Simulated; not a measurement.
# C2H4BO (charge +1): molecular dynamics

Aim: follow the molecule's vibrations and see whether its bonds hold. The start is relaxed first. Runs: 250 steps of 0.5 fs at constant energy, with velocities drawn for 200 K; 250 steps of 0.5 fs under a Langevin thermostat at 500 K. SMILES of the start: BC=C=[OH+].

Program: an electronic-structure code. Level of theory: RKS BHLYP/6-31G. These are calculated values, not measurements.

## 1. Starting point

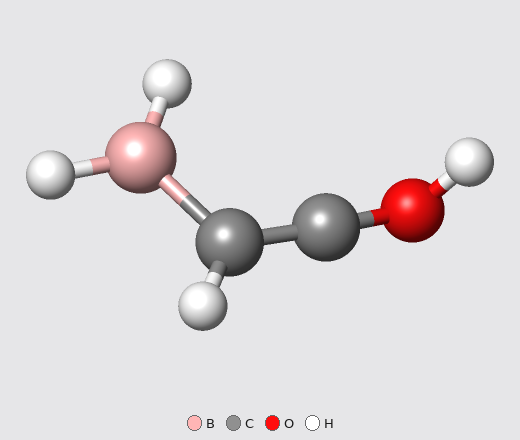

The starting structure, seen from a chosen angle (boron pink, carbon grey, oxygen red, hydrogen white).

Coordinates:

```xyz
8

B    -0.5143    1.1942   -0.5608
C     0.2594    0.3954    0.5793
C     0.2668   -0.8611    0.4492
O     0.1013   -2.0547    0.2761
H    -0.9434    0.6320   -1.4823
H    -0.6079    2.3408   -0.4038
H     0.7100    0.9614    1.3797
H     0.7282   -2.6079   -0.2373
```

## 2. Preparing the start

input.yaml

```yaml
crystal:
  periodic: [false, false, false]
  atoms:
    - { symbol: B, position_ang: [-0.51433, 1.19417, -0.56085] }
    - { symbol: C, position_ang: [0.25935, 0.39542, 0.57925] }
    - { symbol: C, position_ang: [0.26684, -0.86108, 0.44922] }
    - { symbol: O, position_ang: [0.10125, -2.0547, 0.2761] }
    - { symbol: H, position_ang: [-0.94336, 0.63199, -1.48225] }
    - { symbol: H, position_ang: [-0.60791, 2.34078, -0.40381] }
    - { symbol: H, position_ang: [0.70997, 0.96135, 1.37966] }
    - { symbol: H, position_ang: [0.72819, -2.60794, -0.23732] }
total_charge: 1
basis:
  gaussian: { orbitals: "6-31G" }
hamiltonian:
  xc: { name: BHLYP }
relax:
  f_tol: 0.02
  max_steps: 40
scf:
  lower_state_search: "off"
```

Launch:

```bash
> dft run input.yaml --threads 1 --pin off --max-ram 2048MiB --backend cpu --events-out ev --progress --plain --runs-dir out
```

The log of the run, cut to the lines that bear on the results:

```text
Warning: RAYON_NUM_THREADS=1 ignored (pool sized by the plan → 1); use --threads N
[...]
Functional definition: BHLYP
[...]
637 factors; integrals over basis functions are off by at most 2.1e-4 eV
[...]
mean field -4847.31785076 eV, -178.1356453855 hartree, gradient 8.4e-6 eV, S^2 0.000000; 0 other end points of the search recorded, 0 dependent functions left out
[...]
reference -4847.31797625 eV, -178.1356499969 hartree; 14, 14 occupied and 30, 30 virtual orbitals, 637 factors
relax step   1: F+E_penalty+E_count = -4847.31785076 eV  Δ(F+E_penalty+E_count) = +0.000e0 eV  max|allowed force component| = 1.379e0 eV/Å  Δτ_max = 0.0000 Å  (13 SCF iters, accepted)
[...]
relax step   7: F+E_penalty+E_count = -4847.35522956 eV  Δ(F+E_penalty+E_count) = -1.809e-4 eV  max|allowed force component| = 2.402e-2 eV/Å  Δτ_max = 0.0038 Å  (15 SCF iters, accepted)
[...]
relax step   8: F+E_penalty+E_count = -4847.35525486 eV  Δ(F+E_penalty+E_count) = -2.530e-5 eV  max|allowed force component| = 1.432e-2 eV/Å  Δτ_max = 0.0023 Å  (15 SCF iters, accepted)
Total energy: -4847.35538134 eV, -178.1370246087 hartree
Atom 0 at    -0.528464     1.230740    -0.575700 Å, force    -0.014321     0.010881    -0.013426 eV/Å
Atom 1 at     0.243172     0.404786     0.566583 Å, force    -0.001620     0.000422     0.000014 eV/Å
Atom 2 at     0.264587    -0.858863     0.429920 Å, force    -0.000290    -0.008256    -0.005499 eV/Å
Atom 3 at     0.127135    -2.077452     0.282406 Å, force     0.003383     0.010137     0.001120 eV/Å
Atom 4 at    -0.988724     0.650642    -1.489199 Å, force     0.008192    -0.000538     0.010039 eV/Å
Atom 5 at    -0.587396     2.392045    -0.415842 Å, force     0.004639    -0.011201     0.002885 eV/Å
Atom 6 at     0.710272     0.909546     1.401209 Å, force     0.002261     0.001952     0.004424 eV/Å
Atom 7 at     0.759418    -2.651453    -0.199378 Å, force    -0.002244    -0.003397     0.000443 eV/Å
Dipole moment:     0.465162    -0.265367    -0.062172 e Å
Checks for a lower state left out: stability, starts, cluster_reference, orbital_swaps, neighbouring_geometries, increment
```

It took 12 s on 1 thread of Arm Neoverse V1, shared host; peak memory 0.12 GiB.

Relaxation path:

```csv
step,energy from step 1 (eV),largest force component (eV/Å)
1,0.0000,1.3794
2,-0.0175,0.4924
3,-0.0272,0.5229
4,-0.0295,0.4078
5x,-0.0175,0.5297
6,-0.0372,0.0552
7,-0.0374,0.0240
8,-0.0374,0.0143
```

Step 1 is the start. 1 step was tried and not accepted (5; marked x where the table lists them).

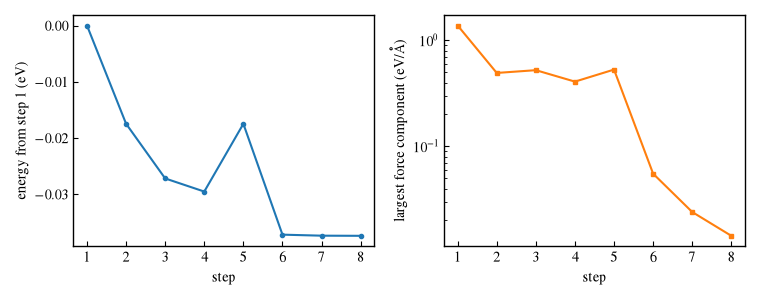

How energy and force went from step to step.

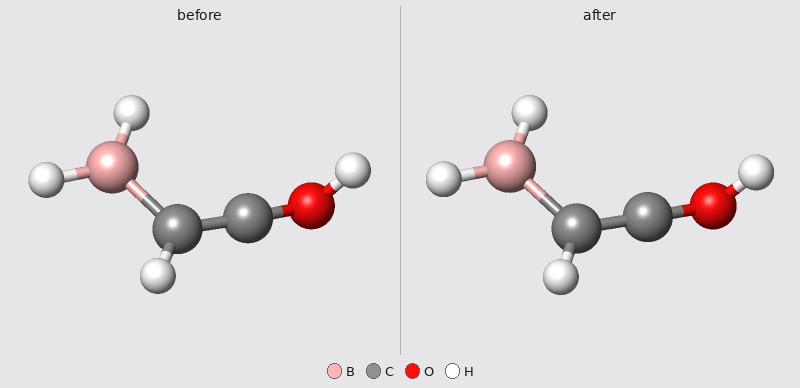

The structure before (left) and after (right), drawn at the same scale.

After: Bond lengths: B1–C2 1.607 Å, C2–C3 1.271 Å, C3–O4 1.235 Å, B1–H5 1.176 Å, B1–H6 1.174 Å, C2–H7 1.081 Å, O4–H8 0.980 Å. Angles: B1–C2–C3 116.3°, B1–C2–H7 121.1°, C3–C2–H7 122.7°, C2–B1–H5 119.1°, C2–B1–H6 115.8°, H5–B1–H6 125.0°, C2–C3–O4 172.6°, C3–O4–H8 124.4°.

## 3. Run 1

250 steps of 0.5 fs at constant energy, with velocities drawn for 200 K, from the relaxed start. H is given a mass of 3.016 u.

input.yaml

```yaml
crystal:
  periodic: [false, false, false]
  atoms:
    - { symbol: B, position_ang: [-0.528464, 1.23074, -0.5757] }
    - { symbol: C, position_ang: [0.243172, 0.404786, 0.566583] }
    - { symbol: C, position_ang: [0.264587, -0.858863, 0.42992] }
    - { symbol: O, position_ang: [0.127135, -2.077452, 0.282406] }
    - { symbol: H, position_ang: [-0.988724, 0.650642, -1.489199] }
    - { symbol: H, position_ang: [-0.587396, 2.392045, -0.415842] }
    - { symbol: H, position_ang: [0.710272, 0.909546, 1.401209] }
    - { symbol: H, position_ang: [0.759418, -2.651453, -0.199378] }
total_charge: 1
basis:
  gaussian: { orbitals: "6-31G" }
hamiltonian:
  xc: { name: BHLYP }
md:
  timestep: 0.5
  n_steps: 250
  ensemble: nve
  temperature: 200.0
  initial_velocities: maxwell_boltzmann
  seed: 287518
  masses: [{ species: H, mass: 3.016 }]
scf:
  lower_state_search: "off"
```

Launch:

```bash
> dft run input.yaml --threads 1 --pin off --max-ram 2048MiB --backend cpu --events-out ev --progress --plain --runs-dir out
```

The log of the run, cut to the lines that bear on the results:

```text
Warning: RAYON_NUM_THREADS=1 ignored (pool sized by the plan → 1); use --threads N
[...]
[... 1 set-up line as earlier in the session ...]
[...]
637 factors; integrals over basis functions are off by at most 2.1e-4 eV
[...]
mean field -4847.35525412 eV, -178.1370199336 hartree, gradient 9.1e-6 eV, S^2 0.000000; 0 other end points of the search recorded, 0 dependent functions left out
[...]
reference -4847.35538057 eV, -178.1370245804 hartree; 14, 14 occupied and 30, 30 virtual orbitals, 637 factors
md step     0: t =     0.00 fs  T =   200.0 K  F+E_penalty+E_count = -4847.35525412 eV  E_kin = 0.155112 eV  conserved = -4847.20014212 eV  (13 SCF iters)
[...]
md step    18: t =     9.00 fs  T =    77.3 K  F+E_penalty+E_count = -4847.25987879 eV  E_kin = 0.059934 eV  conserved = -4847.19994501 eV  (21 SCF iters)
[...]
md step    36: t =    18.00 fs  T =   105.0 K  F+E_penalty+E_count = -4847.28126586 eV  E_kin = 0.081407 eV  conserved = -4847.19985930 eV  (16 SCF iters)
[...]
md step    54: t =    27.00 fs  T =   100.0 K  F+E_penalty+E_count = -4847.27743724 eV  E_kin = 0.077552 eV  conserved = -4847.19988487 eV  (16 SCF iters)
[...]
md step    72: t =    36.00 fs  T =    93.3 K  F+E_penalty+E_count = -4847.27231575 eV  E_kin = 0.072371 eV  conserved = -4847.19994445 eV  (21 SCF iters)
md step    73: t =    36.50 fs  T =    99.0 K  F+E_penalty+E_count = -4847.27672978 eV  E_kin = 0.076768 eV  conserved = -4847.19996139 eV  (21 SCF iters)
```

## 4. More of the same log: dynamics from the start

Output, continued, cut to the lines that bear on the results:

```text
md step    74: t =    37.00 fs  T =   103.4 K  F+E_penalty+E_count = -4847.28014909 eV  E_kin = 0.080184 eV  conserved = -4847.19996554 eV  (21 SCF iters)
[...]
md step    98: t =    49.00 fs  T =    86.5 K  F+E_penalty+E_count = -4847.26691591 eV  E_kin = 0.067064 eV  conserved = -4847.19985212 eV  (16 SCF iters)
[...]
md step   122: t =    61.00 fs  T =   106.0 K  F+E_penalty+E_count = -4847.28209442 eV  E_kin = 0.082172 eV  conserved = -4847.19992248 eV  (16 SCF iters)
[...]
md step   146: t =    73.00 fs  T =    75.0 K  F+E_penalty+E_count = -4847.25811386 eV  E_kin = 0.058196 eV  conserved = -4847.19991791 eV  (16 SCF iters)
[...]
md step   169: t =    84.50 fs  T =   115.3 K  F+E_penalty+E_count = -4847.28925675 eV  E_kin = 0.089422 eV  conserved = -4847.19983521 eV  (14 SCF iters)
md step   170: t =    85.00 fs  T =   116.8 K  F+E_penalty+E_count = -4847.29045529 eV  E_kin = 0.090612 eV  conserved = -4847.19984318 eV  (15 SCF iters)
```

## 5. The log goes on: dynamics from the start

Output, continued, cut to the lines that bear on the results:

```text
md step   171: t =    85.50 fs  T =   119.5 K  F+E_penalty+E_count = -4847.29257399 eV  E_kin = 0.092706 eV  conserved = -4847.19986814 eV  (15 SCF iters)
[...]
md step   191: t =    95.50 fs  T =    85.5 K  F+E_penalty+E_count = -4847.26626427 eV  E_kin = 0.066319 eV  conserved = -4847.19994501 eV  (21 SCF iters)
[...]
md step   211: t =   105.50 fs  T =   122.9 K  F+E_penalty+E_count = -4847.29517023 eV  E_kin = 0.095313 eV  conserved = -4847.19985684 eV  (16 SCF iters)
[...]
md step   231: t =   115.50 fs  T =    63.6 K  F+E_penalty+E_count = -4847.24908179 eV  E_kin = 0.049291 eV  conserved = -4847.19979080 eV  (15 SCF iters)
[...]
md step   249: t =   124.50 fs  T =   126.9 K  F+E_penalty+E_count = -4847.29843503 eV  E_kin = 0.098453 eV  conserved = -4847.19998247 eV  (21 SCF iters)
[...]
Total energy: -4847.30514853 eV, -178.1351785869 hartree
Atom 0 at    -0.515982     1.221098    -0.574537 Å, force     0.017499     0.269455     0.478795 eV/Å
Atom 1 at     0.223774     0.407424     0.581681 Å, force     0.379885     0.063035     0.077258 eV/Å
Atom 2 at     0.257598    -0.849158     0.386793 Å, force     0.223611     0.489957     0.534014 eV/Å
Atom 3 at     0.136888    -2.061964     0.287584 Å, force    -0.183324    -0.846022    -0.192380 eV/Å
Atom 4 at    -1.007501     0.657738    -1.453117 Å, force    -0.170575    -0.430701    -0.490544 eV/Å
Atom 5 at    -0.573298     2.374542    -0.461874 Å, force     0.079001     0.382007     0.091272 eV/Å
Atom 6 at     0.727516     0.851027     1.449524 Å, force    -0.342976    -0.041152    -0.450069 eV/Å
Atom 7 at     0.755464    -2.679285    -0.157751 Å, force    -0.003121     0.113420    -0.048345 eV/Å
Dipole moment:     0.476664    -0.331674    -0.053695 e Å
Checks for a lower state left out: stability, starts, cluster_reference, orbital_swaps, neighbouring_geometries, increment
```

Run time: 4.6 min. Hardware: 1 thread of Arm Neoverse V1, shared host; peak memory 0.085 GiB.

## 6. The trajectory

The trajectory, every 18 steps (energies from step 0):

```csv
time (fs),T (K),potential energy change (meV/atom),total energy change (meV/atom)
0.0,200,0.0,0.00
9.0,77,11.9,0.02
18.0,105,9.2,0.04
27.0,100,9.7,0.03
36.0,93,10.4,0.02
45.0,135,6.3,0.02
54.0,51,14.5,0.04
63.0,96,10.2,0.04
72.0,72,12.4,0.04
81.0,118,7.9,0.02
90.0,100,9.8,0.03
99.0,89,10.8,0.04
108.0,126,7.2,0.03
117.0,87,10.9,0.02
125.0,135,6.3,0.01
```

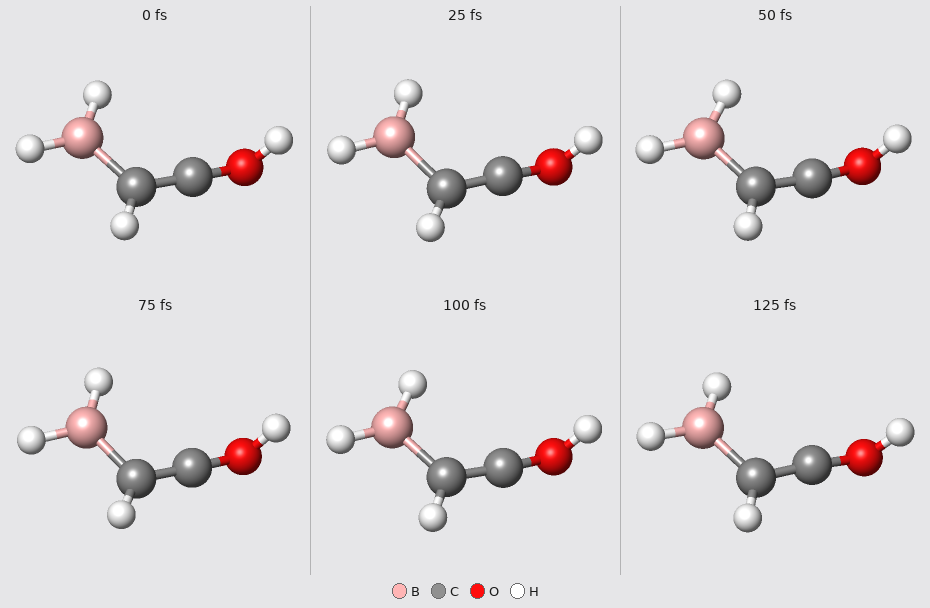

Six frames of the run, seen from a chosen angle. Sticks join atoms within a bonding distance in each frame.

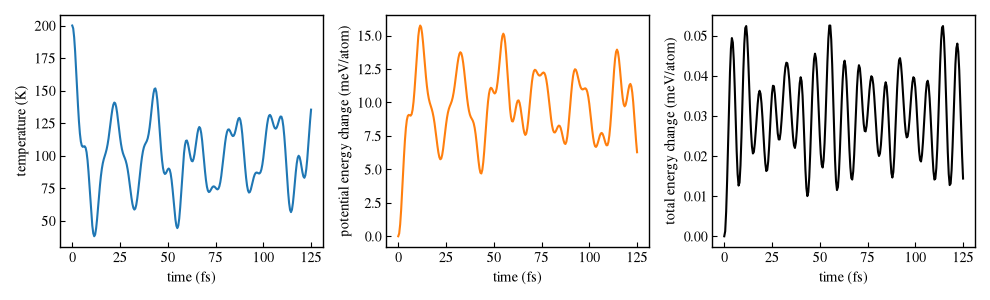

Traces against time; each panel has its own scale.

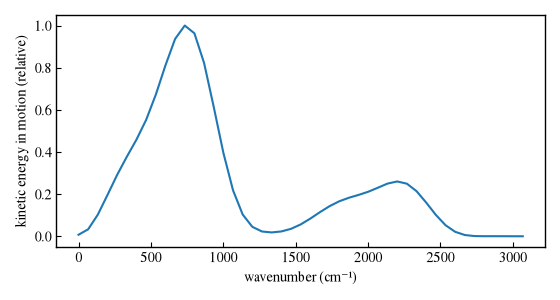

Power spectrum of the mass-weighted velocities; a run of 125 fs resolves no finer than about 530 cm⁻¹.

Maxima of the velocity power spectrum (cm⁻¹, relative height; resolution about 530 cm⁻¹): 730 (100), 2200 (26).

## 7. Snapshots as a file

Extended XYZ, with forces in eV/Å:

```xyz
8
time_fs=15.5 T=90 dE=0.0855
B    -0.543    1.203   -0.566    0.101   -0.014   -0.644
C     0.242    0.414    0.556    0.165   -0.587    0.377
C     0.316   -0.849    0.432   -0.359    0.203   -0.181
O     0.109   -2.053    0.275    0.287   -0.570   -0.161
H    -0.927    0.569   -1.506   -0.054    0.589    0.359
H    -0.564    2.359   -0.327   -0.354   -0.138   -0.387
H     0.643    0.953    1.385    0.351    0.195    0.420
H     0.687   -2.687   -0.216   -0.138    0.323    0.218
8
time_fs=31.0 T=68 dE=0.1030
B    -0.512    1.191   -0.584   -0.520   -0.211   -0.093
C     0.278    0.411    0.624   -0.590   -0.267   -1.607
C     0.312   -0.846    0.415   -0.089    0.114    0.532
O     0.096   -2.058    0.271    0.479   -0.249   -0.491
H    -0.979    0.653   -1.545    0.501   -0.194    0.499
H    -0.733    2.332   -0.441    0.294    0.145    0.265
H     0.698    0.965    1.428    0.313    0.135    0.525
H     0.688   -2.687   -0.227   -0.389    0.526    0.370
8
time_fs=47.0 T=97 dE=0.0806
B    -0.537    1.200   -0.568    0.341   -0.671   -0.178
C     0.283    0.430    0.573   -0.324   -0.912   -0.222
C     0.278   -0.843    0.456   -0.156    0.312   -0.520
O     0.091   -2.044    0.258    0.688   -0.859   -0.317
H    -0.846    0.533   -1.489   -0.179    0.208   -0.040
H    -0.743    2.329   -0.429   -0.096    0.465    0.099
H     0.757    0.850    1.419    0.363    0.829    0.696
H     0.729   -2.645   -0.234   -0.638    0.627    0.482
8
time_fs=62.5 T=96 dE=0.0810
B    -0.529    1.186   -0.569    0.415   -0.516    0.255
C     0.296    0.421    0.589   -0.730   -0.436   -0.878
C     0.230   -0.839    0.434    0.570    0.515    0.488
O     0.095   -2.050    0.263    0.572   -0.883   -0.695
H    -0.824    0.517   -1.479   -0.314    0.159   -0.325
H    -0.726    2.311   -0.377   -0.137    0.391   -0.090
H     0.775    0.946    1.371    0.372    0.293    0.730
H     0.764   -2.603   -0.247   -0.748    0.477    0.513
8
time_fs=78.0 T=84 dE=0.0899
B    -0.502    1.155   -0.580   -0.579    0.782    0.071
C     0.281    0.422    0.607   -0.257   -0.941   -0.950
C     0.259   -0.846    0.456    0.243    0.727    0.243
O     0.095   -2.053    0.259    0.628   -0.690   -0.546
H    -0.941    0.655   -1.545    0.241   -0.501    0.037
H    -0.729    2.297   -0.397    0.242   -0.014    0.090
H     0.762    0.984    1.373    0.175    0.130    0.524
H     0.747   -2.617   -0.258   -0.692    0.507    0.530
8
time_fs=94.0 T=77 dE=0.0955
B    -0.555    1.204   -0.595    0.559    0.249    0.253
C     0.267    0.412    0.571   -0.180   -0.312    0.139
C     0.319   -0.858    0.481   -0.480    0.610   -0.785
O     0.098   -2.047    0.260    0.495   -1.072   -0.174
H    -0.920    0.568   -1.532   -0.056    0.368    0.293
H    -0.625    2.385   -0.374   -0.186   -0.744   -0.324
H     0.685    0.914    1.419    0.191    0.424    0.193
H     0.695   -2.662   -0.249   -0.344    0.478    0.405
8
time_fs=109.5 T=130 dE=0.0545
B    -0.513    1.218   -0.560   -0.339    0.395   -0.254
C     0.245    0.412    0.587    0.030   -0.414   -0.191
C     0.297   -0.853    0.388   -0.054    0.687    0.785
O     0.115   -2.073    0.287    0.323   -0.152   -0.526
H    -0.957    0.601   -1.453   -0.034   -0.004   -0.167
H    -0.635    2.397   -0.458    0.161   -0.453    0.098
H     0.652    0.961    1.429    0.158   -0.369   -0.029
H     0.707   -2.689   -0.216   -0.245    0.309    0.284
8
time_fs=125.0 T=135 dE=0.0502
B    -0.516    1.221   -0.575    0.018    0.270    0.479
C     0.224    0.407    0.582    0.380    0.063    0.077
C     0.258   -0.849    0.387    0.224    0.490    0.534
O     0.137   -2.062    0.288   -0.183   -0.846   -0.192
H    -1.008    0.658   -1.453   -0.171   -0.431   -0.490
H    -0.573    2.374   -0.462    0.079    0.382    0.091
H     0.728    0.851    1.450   -0.343   -0.041   -0.450
H     0.755   -2.679   -0.158   -0.003    0.113   -0.048
```

On run 1: The temperature starts at 200 K and averages 100 K in the second half, where it ranges from 57 to 135 K. About half is expected from a start at a minimum: kinetic energy passes into potential energy until both shares match. The total energy strays from its start by at most 0.05 meV/atom, 0.5 % of the mean kinetic energy, so a step of 0.5 fs is short enough over this time. No bond forms or breaks.

## 8. Run 2

250 steps of 0.5 fs under a Langevin thermostat at 500 K, starting from the last frame of an earlier run, with new velocities. H is given a mass of 2.014 u.

input.yaml

```yaml
crystal:
  periodic: [false, false, false]
  atoms:
    - { symbol: B, position_ang: [-0.515982, 1.221098, -0.574537] }
    - { symbol: C, position_ang: [0.223774, 0.407424, 0.581681] }
    - { symbol: C, position_ang: [0.257598, -0.849158, 0.386793] }
    - { symbol: O, position_ang: [0.136888, -2.061964, 0.287584] }
    - { symbol: H, position_ang: [-1.007501, 0.657738, -1.453117] }
    - { symbol: H, position_ang: [-0.573298, 2.374542, -0.461874] }
    - { symbol: H, position_ang: [0.727516, 0.851027, 1.449524] }
    - { symbol: H, position_ang: [0.755464, -2.679285, -0.157751] }
total_charge: 1
basis:
  gaussian: { orbitals: "6-31G" }
hamiltonian:
  xc: { name: BHLYP }
md:
  timestep: 0.5
  n_steps: 250
  ensemble: nvt_langevin
  temperature: 500.0
  initial_velocities: maxwell_boltzmann
  seed: 15612
  friction: 0.02
  masses: [{ species: H, mass: 2.014 }]
scf:
  lower_state_search: "off"
```

Launch:

```bash
> dft run input.yaml --threads 1 --pin off --max-ram 2048MiB --backend cpu --events-out ev --progress --plain --runs-dir out
```

The log of the run, cut to the lines that bear on the results:

```text
Warning: RAYON_NUM_THREADS=1 ignored (pool sized by the plan → 1); use --threads N
[...]
[... 1 set-up line as earlier in the session ...]
[...]
637 factors; integrals over basis functions are off by at most 2.1e-4 eV
[...]
mean field -4847.30502213 eV, -178.1351739419 hartree, gradient 4.5e-6 eV, S^2 0.000000; 0 other end points of the search recorded, 0 dependent functions left out
[...]
reference -4847.30514837 eV, -178.1351785812 hartree; 14, 14 occupied and 30, 30 virtual orbitals, 637 factors
md step     0: t =     0.00 fs  T =   437.5 K  F+E_penalty+E_count = -4847.30502213 eV  E_kin = 0.452410 eV  (13 SCF iters)
[...]
md step    30: t =    15.00 fs  T =   198.2 K  F+E_penalty+E_count = -4847.14235297 eV  E_kin = 0.205005 eV  (22 SCF iters)
[...]
md step    60: t =    30.00 fs  T =   118.6 K  F+E_penalty+E_count = -4847.13171927 eV  E_kin = 0.122657 eV  (21 SCF iters)
[...]
md step    90: t =    45.00 fs  T =   246.4 K  F+E_penalty+E_count = -4847.21325980 eV  E_kin = 0.254761 eV  (21 SCF iters)
[...]
md step   120: t =    60.00 fs  T =   279.6 K  F+E_penalty+E_count = -4847.13834650 eV  E_kin = 0.289140 eV  (23 SCF iters)
md step   121: t =    60.50 fs  T =   250.3 K  F+E_penalty+E_count = -4847.11213225 eV  E_kin = 0.258787 eV  (23 SCF iters)
```

## 9. The output, continued: dynamics from the last frame of an earlier run

The log, continued, cut to the lines that bear on the results:

```text
md step   122: t =    61.00 fs  T =   244.7 K  F+E_penalty+E_count = -4847.09704509 eV  E_kin = 0.252993 eV  (23 SCF iters)
[...]
md step   154: t =    77.00 fs  T =   478.8 K  F+E_penalty+E_count = -4847.11111661 eV  E_kin = 0.495135 eV  (21 SCF iters)
[...]
md step   186: t =    93.00 fs  T =   551.0 K  F+E_penalty+E_count = -4847.08490550 eV  E_kin = 0.569805 eV  (22 SCF iters)
[...]
md step   218: t =   109.00 fs  T =   654.4 K  F+E_penalty+E_count = -4846.88744368 eV  E_kin = 0.676736 eV  (22 SCF iters)
[...]
md step   249: t =   124.50 fs  T =   626.6 K  F+E_penalty+E_count = -4847.00313237 eV  E_kin = 0.647959 eV  (22 SCF iters)
[...]
md step   250: t =   125.00 fs  T =   654.6 K  F+E_penalty+E_count = -4847.00450136 eV  E_kin = 0.676879 eV  (21 SCF iters)
Total energy: -4847.00462862 eV, -178.1241346840 hartree
Atom 0 at    -0.467773     1.742846    -0.510358 Å, force     1.410592    -2.116284    -0.920369 eV/Å
Atom 1 at     0.354233     0.730368     0.428569 Å, force    -0.421975    -1.621528    -0.987291 eV/Å
Atom 2 at     0.189314    -0.551613     0.356132 Å, force     0.513960     0.734818     0.724785 eV/Å
Atom 3 at    -0.145169    -1.716644     0.613051 Å, force    -0.337254     0.184674     0.335235 eV/Å
Atom 4 at    -0.452526     1.444686    -1.653613 Å, force    -0.291143     0.376862     0.083978 eV/Å
Atom 5 at    -0.969446     2.567670     0.024109 Å, force    -1.039387     1.894792     0.870349 eV/Å
Atom 6 at     1.178258     1.029678     1.056919 Å, force     0.041672     0.459747     0.381927 eV/Å
Atom 7 at     0.254184    -2.549770     0.303032 Å, force     0.123535     0.086920    -0.488615 eV/Å
Dipole moment:     0.374371    -0.359765    -0.069879 e Å
Checks for a lower state left out: stability, starts, cluster_reference, orbital_swaps, neighbouring_geometries, increment
```

Wall time 4.7 min (1 thread of Arm Neoverse V1, shared host); peak memory 0.086 GiB.

[end of part 1 of 2]
